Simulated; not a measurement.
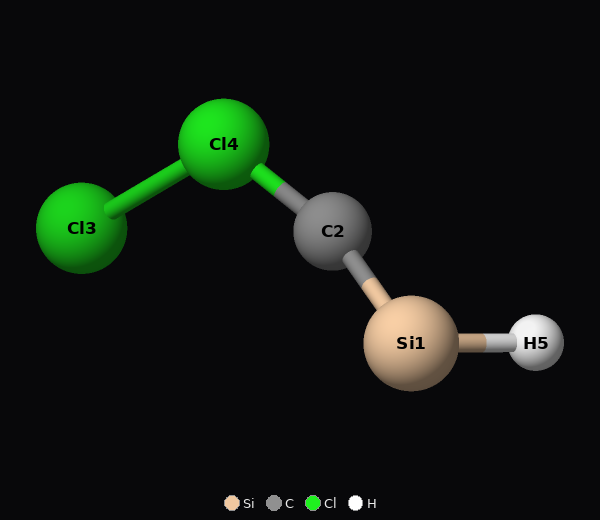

Numbered structure. The species has charge +1 and is a spin singlet. The computed structure is the end point of a PBE-D4/def2-SVP optimisation. No frequency run is at hand to confirm it as a minimum.

What is the geometry at C2?

C2 has 2 neighbours (Si1 at 1.77, Cl4 at 1.57 Å); the arrangement is bent.

Describe the coordination of atom 1.

Si1 has 2 neighbours (C2 at 1.77, H5 at 1.52 Å); the arrangement is bent.

Describe the coordination of atom 4.

Cl4 has 2 neighbours (C2 at 1.57, Cl3 at 2.30 Å); the arrangement is bent.

What is the dihedral angle Si1–C2–Cl4–Cl3?

86° in size, that is about perpendicular.

Cost: the calculation behind this (5 atoms in its input) took 20 s on 2 threads of Arm Neoverse V2. The host was shared, so the time is rough. The program was a development build.
